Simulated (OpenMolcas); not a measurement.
# OH (SMILES [OH]): a chain of runs

We compute a single-point energy (doublet OH, ROHF/ANO-S-MB), then the vertical excitations (doublet OH, CASSCF(9,6)/ANO-S-VDZ), then the excited states (doublet OH, CASPT2(9,6)/ANO-S-VDZ), then the energy (quartet OH, CASPT2(9,6)/ANO-S-VDZ) of HO. 

Program for the calculation: OpenMolcas 26.06.

### Step 1. The molecule

The species is OH (2 atoms), meant as a doublet with charge 0. SMILES: `[OH]`. The coordinates come from a GFN2-xTB relaxation.

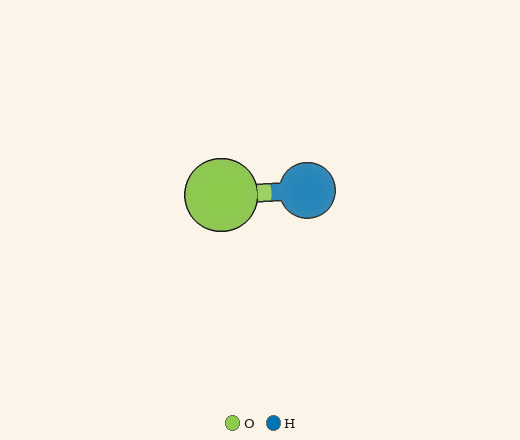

The structure, seen from a chosen angle (oxygen green, hydrogen blue).

### Step 2. The energy at ROHF/ANO-S-MB (run 1)

step1.input reads:

```
* HO Hartree-Fock
>>> EXPORT MOLCAS_PRINT=2

&GATEWAY
  Coord
  2
  bohr
  O      0.77813253    -0.24912260     0.40143452
  H     -0.77813253     0.24912260    -0.40143452
  Basis=ANO-S-MB
  Group=NoSym

&SEWARD

&SCF
  UHF
  Spin=2
  PrOrbitals=1 1

&RASSCF
  FileOrb=$Project.UnaOrb
  Spin=2
  Nactel=1 0 0
  Inactive=4
  Ras2=1
  OutOrbitals=Canonical
  OrbListing=Nothing
```

Command:

```
$ export MOLCAS_MEM=1860
$ pymolcas step1.input > step1.log
```

What it wrote:

```text
--- Start Module: gateway ---
[...]
--- Stop Module: gateway /rc=_RC_ALL_IS_WELL_ ---
[...]
      Basis functions            6
[...]
--- Start Module: scf ---
[...]
       Convergence after   8 Iterations
[...]
::    Total SCF energy                                -75.3323896467
[...]
      Total spin, S                                     0.5011498472
[...]
--- Stop Module: scf /rc=_RC_ALL_IS_WELL_ ---
[...]
--- Start Module: rasscf ---
[...]
      Number of active orbitals                  1
[...]
      Spin quantum number                      0.5
[...]
      Active orbitals                            1
[...]
      Number of CSFs                             1
[...]
      Number of root(s) required                 1
[...]
      Convergence after  5 iterations
[...]
      printout of CI-coefficients larger than  0.05 for root  1
      energy=     -75.331564
      conf/sym  1     Coeff  Weight
             1  u   1.00000 1.00000
      Natural orbitals and occupation numbers for root  1
      sym 1:   1.000000
      ************************************************************************************************************************
      *                                                    Final results                                                     *
[...]
::    RASSCF root number  1 Total energy:    -75.33156361
[...]
      Total electronic charge=    9.000000
      Total            charge=   -0.000000
[...]
      Dipole Moment (debye):
      Origin of the operator (angstrom)=    0.3630   -0.1162    0.1872
                   X= -1.4575E+00               Y=  4.6663E-01               Z= -7.5192E-01           Total=  1.7051E+00
      Quadrupole Moment (debye*angstrom):
[...]
--- Stop Module: rasscf /rc=_RC_ALL_IS_WELL_ ---
[...]
```

It took 4.2 s on 1 thread of AMD EPYC 7R43 (Zen 3), shared host; peak memory 0.37 GiB.

### Step 3. The excited states at CASSCF(9,6)/ANO-S-VDZ (3 states averaged) (run 2)

step2.inp reads:

```
* HO CASSCF

&GATEWAY
 Coord
 2
 bohr
 O      0.77813253    -0.24912260     0.40143452
 H     -0.77813253     0.24912260    -0.40143452
 Basis
 ANO-S-MB
 Group
 NoSym

&SEWARD

&RASSCF
 FileOrb
 $CurrDir/step1.RasOrb
 Spin
 2
 Nactel
 9 0 0
 Inactive
 0
 Ras2
 6
 CIRoot
 3 3 1
 OrbListing
 Nothing
>>> COPY $Project.RunFile RUNFIL1
>>> COPY $Project.RasOrb INPORB

&GATEWAY
 Coord
 2
 bohr
 O      0.77813253    -0.24912260     0.40143452
 H     -0.77813253     0.24912260    -0.40143452
 Basis
 ANO-S-VDZ
 Group
 NoSym

&SEWARD
>>> COPY $Project.RunFile RUNFIL2

&EXPBAS

&RASSCF
 FileOrb
 $Project.ExpOrb
 Spin
 2
 Nactel
 9 0 0
 Inactive
 0
 Ras2
 6
 CIRoot
 3 3 1
 OrbListing
 Nothing
 OrbAppear
 Compact
```

Command:

```
$ export MOLCAS_MEM=1860
$ pymolcas step2.inp > step2.log
```

What it wrote:

```text
[...]
      Basis functions            6
[...]
      Number of active orbitals                  6
[...]
      Spin quantum number                      0.5
[...]
      Active orbitals                            6
[...]
      Number of CSFs                            70
[...]
      Number of root(s) required                 3
[...]
      Convergence after  4 iterations
[...]
      Natural orbitals and occupation numbers for root  1
      sym 1:   1.999999   1.998924   1.976202   1.999426   1.000000   0.025448
      Natural orbitals and occupation numbers for root  2
      sym 1:   1.999999   1.998924   1.976202   1.000000   1.999426   0.025448
      Natural orbitals and occupation numbers for root  3
      sym 1:   1.999996   1.989615   0.999105   1.999192   1.999192   0.012899
      ************************************************************************************************************************
      *                                                    Final results                                                     *
[...]
::    RASSCF root number  1 Total energy:    -75.35305664
::    RASSCF root number  2 Total energy:    -75.35305664
::    RASSCF root number  3 Total energy:    -75.19614687
[...]
      Basis functions           11
[...]
      Convergence after  9 iterations
[...]
      Natural orbitals and occupation numbers for root  1
      sym 1:   1.999999   1.999250   1.973899   1.000000   1.999672   0.027180
      Natural orbitals and occupation numbers for root  2
      sym 1:   1.999999   1.999250   1.973899   1.999672   1.000000   0.027180
[...]
::    RASSCF root number  1 Total energy:    -75.40204723
::    RASSCF root number  2 Total energy:    -75.40204723
::    RASSCF root number  3 Total energy:    -75.23530951
[...]
      Total electronic charge=    9.000000
      Total            charge=   -0.000000
[...]
```

Wall time 8.1 s (1 thread of AMD EPYC 7R43 (Zen 3), shared host); peak memory 0.37 GiB.

Run 3 isn't shown in full; the table further down has it.

### Step 4. The quartet: a single-point energy at CASPT2(9,6)/ANO-S-VDZ (ipea shift 0.25 Eh, pt2 variant SS) (run 4)

step4.inp reads:

```
* HO CASPT2

&GATEWAY
 COORD
 2
 angstrom
 O        0.411770      -0.131830       0.212430
 H       -0.411770       0.131830      -0.212430
 BASIS=ANO-S-VDZ
 GROUP=NoSym

&SEWARD

&RASSCF
 FILEORB=$CurrDir/step2.RasOrb
 SPIN=4
 NACTEL=9 0 0
 INACTIVE=0
 RAS2=6
 ORBLISTING=Nothing
 ORBAPPEAR=Compact

&CASPT2
 IMAGINARY=0.2

&RASSI
 NROFJOBIPHS=1 all
 IPHNAMES
 JOBMIX
 EJOB
```

Command:

```
$ export MOLCAS_MEM=1860
$ pymolcas step4.inp > step4.log
```

What it wrote:

```text
[...]
      Basis functions           11
[...]
      Number of active orbitals                  6
[...]
      Spin quantum number                      1.5
[...]
      Active orbitals                            6
[...]
      Number of CSFs                            20
[...]
      Number of root(s) required                 1
[...]
      Convergence after 10 iterations
[...]
      printout of CI-coefficients larger than  0.05 for root  1
      energy=     -75.139791
      conf/sym  111111     Coeff  Weight
             1  222uuu   1.00000 1.00000
      Natural orbitals and occupation numbers for root  1
      sym 1:   2.000000   2.000000   2.000000   1.000000   1.000000   1.000000
      ************************************************************************************************************************
      *                                                    Final results                                                     *
[...]
::    RASSCF root number  1 Total energy:    -75.13979053
[...]
      Total electronic charge=    9.000000
      Total            charge=   -0.000000
[...]
      Dipole Moment (debye):
      Origin of the operator (angstrom)=    0.3630   -0.1162    0.1872
                   X=  1.5516E+00               Y= -4.9674E-01               Z=  8.0044E-01           Total=  1.8152E+00
      Quadrupole Moment (debye*angstrom):
[...]
      E2 (Variational):          -0.0526343830
      Total energy:             -75.1924249114
[...]
      Reference weight:           0.98127
[...]
::    CASPT2 Root  1     Total energy:    -75.19242491
[...]
::    RASSI State    1     Total energy:     -75.19242491144826
[...]
  SPIN-FREE ENERGIES:
  (Shifted by EMIN (a.u.) =        -75.1924249114)
 SF State       Relative EMIN(au)   Rel lowest level(eV)    D:o, cm**(-1)
     1             0.0000000000        0.0000000000              0.0000
[...]
```

Wall time 3.6 s (1 thread of AMD EPYC 7R43 (Zen 3), shared host); peak memory 0.37 GiB.

### Step 5. The series

| run | level | task | active rule | partner | energy (Eh) | dipole moment (D) of the reference | wall time |
| --- | --- | --- | --- | --- | --- | --- | --- |
| 1 | ROHF/ANO-S-MB | energy | – | base | -75.331564 | 1.71 | 4.2 s |
| 2 | CASSCF(9,6)/ANO-S-VDZ (3 states averaged) | excited | frontier window | base | -75.402047 | 1.95 | 8.1 s |
| 3 | CASPT2(9,6)/ANO-S-VDZ (ipea shift 0.25 Eh, pt2 variant MS, 3 states averaged) | excited | frontier window | base | -75.467127 | 1.95 | 4.5 s |
| 4 | CASPT2(9,6)/ANO-S-VDZ (ipea shift 0.25 Eh, pt2 variant SS) | energy | frontier window | other spin | -75.192425 | 1.82 | 3.6 s |

### Step 6. Summary of results

```
                               quantity         value
                  quartet: total energy  -75.19242 Eh
quartet: dipole moment (CASSCF density)        1.82 D
```

What this shows: In run 1 the basis is minimal, so the values are rough. All runs together took 20 s, the longest 8.1 s.
